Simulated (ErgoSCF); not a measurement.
# KLi (Lithium Potassium), step by step

Wanted: a single-point energy (HF/def2-SV(P)), then a single-point energy (HF/def2-SVP), then the energy (HF/def2-TZVP), then a single-point energy (HF/def2-TZVPP), then the energy (HF/def2-QZVP), then the energy (HF/def2-QZVPP) of KLi (Lithium Potassium). 

The results are computed with ErgoSCF 3.8.

3 further runs of the same task are left out: 3 set aside as unsound or not needed. Runs told in other sessions of the task aren't counted.

### 1 The structure to begin with

KLi: 2 atoms, total charge 0, spin state singlet. SMILES: `[Li][K]`. The bond length is the measured one.

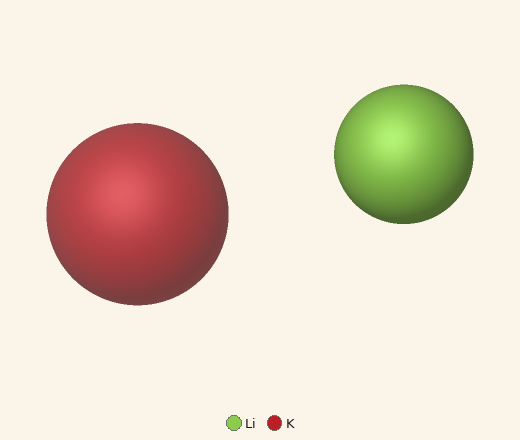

The structure, seen from a chosen angle (lithium green, potassium red).

### 2 A single-point energy at HF/def2-SV(P) (run 1)

Input file input.ego:

```
set_nthreads(1)
molecule_inline Angstrom
Li     0.000000     0.000000     0.000000
K      0.000000     0.000000     3.270000
EOF
scf.output_mulliken_pop = 1
tmpdir = "."
scf.max_number_of_iterations = 70
scf.use_diagonalization = 1
basis = "def2-SV(P)"
run "HF"
```

The basis set def2-SV(P) is read from a file made from the Basis Set Exchange's data (not shown).

Started as:

```console
ergo < input.ego
```

The log of the run:

```text
[...]
INSC SCF_general constructor, number of basis functions: 33
[...]
INSC Energy   1 =       -291.19267815403
[...]
INDE E_LUMO =          0.00251584310
[...]
INSC Energy  16 =       -606.50077684846  ( diff     -0.000000000006253 )
[...]
RESC CONVERGED after  16 iterations.
RESC FINAL ENERGY:       -606.50077684846
[...]
INSC SCF: dipole_moment_x [atomic units] =      -0.00000000
INSC SCF: dipole_moment_y [atomic units] =      -0.00000000
INSC SCF: dipole_moment_z [atomic units] =       1.54996179
[...]
```

It took 2.5 s on 1 thread of Arm Neoverse V1, shared host; peak memory 0.26 GiB.

### 3 A single-point energy at HF/def2-SVP (run 2)

Changes to input.ego since step 2:

```diff
@@ -9,3 +9,3 @@
 scf.use_diagonalization = 1
-basis = "def2-SV(P)"
+basis = "def2-SVP"
 run "HF"
```

The basis set def2-SVP is read from a file made from the Basis Set Exchange's data (not shown).

Started as:

```console
ergo < input.ego
```

The log of the run:

```text
[...]
INSC SCF_general constructor, number of basis functions: 33
[...]
INSC Energy   1 =       -291.19267815403
[...]
INDE E_LUMO =          0.00251584310
[...]
INSC Energy  16 =       -606.50077684846  ( diff     -0.000000000006253 )
[...]
RESC CONVERGED after  16 iterations.
RESC FINAL ENERGY:       -606.50077684846
[...]
INSC SCF: dipole_moment_x [atomic units] =      -0.00000000
INSC SCF: dipole_moment_y [atomic units] =      -0.00000000
INSC SCF: dipole_moment_z [atomic units] =       1.54996179
[...]
```

Run time: 2.5 s. Hardware: 1 thread of Arm Neoverse V1, shared host; peak memory 0.26 GiB.

Runs 3 to 4 aren't shown in full; the table further down has their settings and results.

### 4 The energy at HF/def2-QZVP (run 5)

Changes to input.ego since step 3:

```diff
@@ -9,3 +9,3 @@
 scf.use_diagonalization = 1
-basis = "def2-SVP"
+basis = "def2-QZVP"
 run "HF"
```

The basis set def2-QZVP is read from a file made from the Basis Set Exchange's data (not shown).

Started as:

```console
ergo < input.ego
```

The log of the run:

```text
[...]
INSC SCF_general constructor, number of basis functions: 91
[...]
INSC Energy   1 =       -226.24410274064
[...]
INDE E_LUMO =          0.00036449359
[...]
INSC Energy  17 =       -606.59613490230  ( diff      0.000000000000227 )
[...]
RESC CONVERGED after  17 iterations.
RESC FINAL ENERGY:       -606.59613490230
[...]
INSC SCF: dipole_moment_x [atomic units] =      -0.00000000
INSC SCF: dipole_moment_y [atomic units] =      -0.00000000
INSC SCF: dipole_moment_z [atomic units] =       1.63097586
[...]
```

Run time: 39 s. Hardware: 1 thread of Arm Neoverse V1, shared host; peak memory 0.26 GiB.

### 5 A single-point energy at HF/def2-QZVPP (run 6)

Changes to input.ego since step 4:

```diff
@@ -9,3 +9,3 @@
 scf.use_diagonalization = 1
-basis = "def2-QZVP"
+basis = "def2-QZVPP"
 run "HF"
```

The basis set def2-QZVPP is read from a file made from the Basis Set Exchange's data (not shown).

Started as:

```console
ergo < input.ego
```

The log of the run:

```text
[...]
INSC SCF_general constructor, number of basis functions: 105
[...]
INSC Energy   1 =       -208.33568789194
[...]
INDE E_LUMO =          0.00033525375
[...]
INSC Energy  17 =       -606.59613543097  ( diff     -0.000000000003979 )
[...]
RESC CONVERGED after  17 iterations.
RESC FINAL ENERGY:       -606.59613543097
[...]
INSC SCF: dipole_moment_x [atomic units] =      -0.00000000
INSC SCF: dipole_moment_y [atomic units] =      -0.00000000
INSC SCF: dipole_moment_z [atomic units] =       1.63090461
[...]
```

It took 63 s on 1 thread of Arm Neoverse V1, shared host; peak memory 0.26 GiB.

### 6 The series

```csv
run,level,energy (Eh),dipole moment (D),wall time
1,HF/def2-SV(P),-606.500777,3.94,2.5 s
2,HF/def2-SVP,-606.500777,3.94,2.5 s
3,HF/def2-TZVP,-606.584507,4.03,4.5 s
4,HF/def2-TZVPP,-606.584614,4.06,5.4 s
5,HF/def2-QZVP,-606.596135,4.15,39 s
6,HF/def2-QZVPP,-606.596135,4.15,63 s
```

### 7 Outcome

| quantity | value |
| --- | --- |
| run 6, HF/def2-QZVPP: total energy | -606.59614 Eh |
| run 6, HF/def2-QZVPP: dipole moment | 4.15 D |

The dipole moment (its size) runs from 3.94 D (HF/def2-SV(P)) to 4.15 D (HF/def2-QZVP). All runs together took 1.9 min, the longest 63 s.
